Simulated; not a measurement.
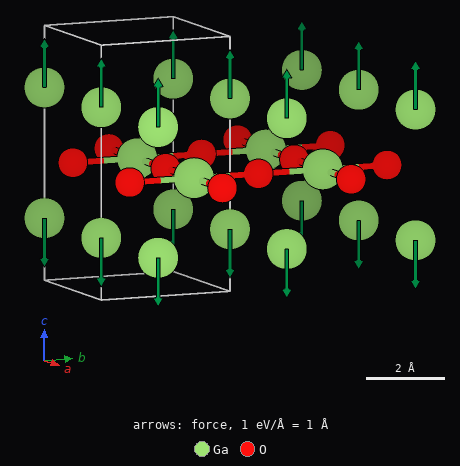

Starting geometry of a crystal of Ga3O2 (a generated structure, set up in P4/mmm) (coarse preliminary run) with the computed forces as green arrows. The picture is a ball-and-stick view of the cell of the calculation, repeated 2 × 2 × 1 with one cell outlined, seen slightly off an axis.

Computed with DFT PBE, scalar-relativistic, plane waves, PAW.

Input
```yaml
crystal:
  lattice:
    - [3.6176793, 0.0, 0.0]
    - [0.0, 3.6176793, 0.0]
    - [0.0, 0.0, 6.63301696]
  atoms:
    - { symbol: Ga, position: [0.5, 0.5, 0.5] }
    - { symbol: Ga, position: [0.0, 0.0, 0.24364238] }
    - { symbol: Ga, position: [0.0, 0.0, 0.75635762] }
    - { symbol: O, position: [0.0, 0.5, 0.5] }
    - { symbol: O, position: [0.5, 0.0, 0.5] }
basis:
  ecutwfc: 420
kpoints:
  mp_grid: { grid: [6, 6, 4] }
hamiltonian:
  xc: pbe
scf:
  occupations: { method: gaussian, width: 0.1 }
  lower_state_search: "off"
output:
  forces: true
  stress: true
  eigenvalues: true
relax:
  adjacent_minimum: "off"
  f_tol: 0.04
  max_steps: 70
  cell: { stress_tol: 0.4 }
```

Run as
```bash
dft run input.yaml --threads 1 --pin off --max-ram 2560MiB --backend cpu --events-out ev --progress --plain --runs-dir out
```

### Is this structure relaxed? If not, where do the atoms go?

It isn't relaxed: the largest force vector, on Ga atoms, is 1.30 eV/Å. Measured relative to the changing cell, the final displacements run against the starting forces (cosine between the two patterns −1.00). The largest moves relative to the cell, 0.089 Å, are those of Ga2 and Ga3. Ga3 goes along −c. O stays in place. The drawn cell changes as follows: a = b 3.618 → 4.009 Å (+10.8 %), c 6.633 → 6.555 Å (−1.2 %); the volume changes by +21.3 %. Near-neighbour distances that change, for instance: Ga1–O4 1.809 → 2.004 Å. The space group stays P4/mmm (No. 123). After 8 accepted moves (13 points after the start) the energy has fallen by 151 meV per atom. Largest force component: 1.3 eV/Å at the start, 0.00026 eV/Å at the end. The pressure goes from 13.64 to 0.05 GPa. The line search rejected the trial steps at points 5, 9, 11 of the run, counted from 0. At 2 points the geometry stayed and the basis and grid were re-selected for the new cell (energy shift of 17.7 meV per atom at most each time).

The PBE cell relaxation behind this (5 atoms in its input) took 2.2 min of wall time on one thread of Intel Xeon Platinum 8259CL (Skylake/Cascade Lake), with a peak memory of 0.44 GiB. The host was shared, so the time is rough. The program was a development build.
